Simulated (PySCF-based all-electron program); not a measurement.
```xyz
4
charge 0, multiplicity 1
Rb    0.0000    0.0000    0.0000
N     0.0000    0.0000    2.7000
C     0.0000    0.0000    3.8800
S     0.0000    0.0000    5.5000
```

Geometry: a fixed input geometry, not necessarily a minimum.

Describe the molecule in this file.

The molecule is CNRbS. All atoms lie on one line. Coordination: 1 N linear; 1 C linear.

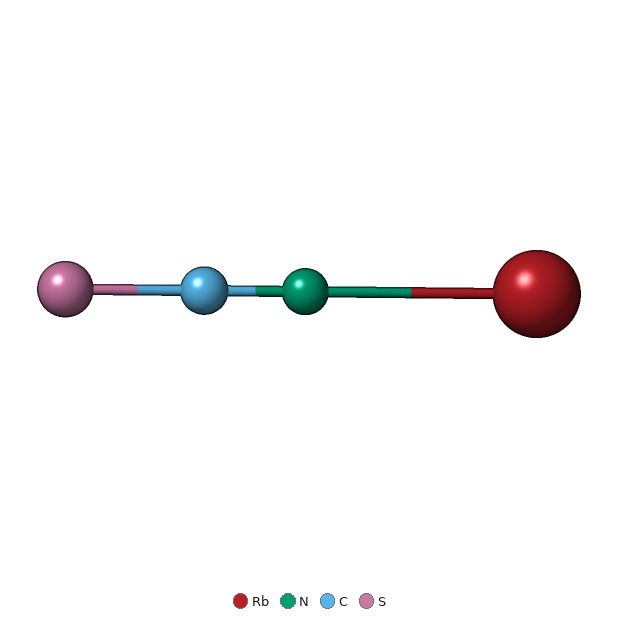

(Drawn from a calculation with PySCF-based all-electron program.)
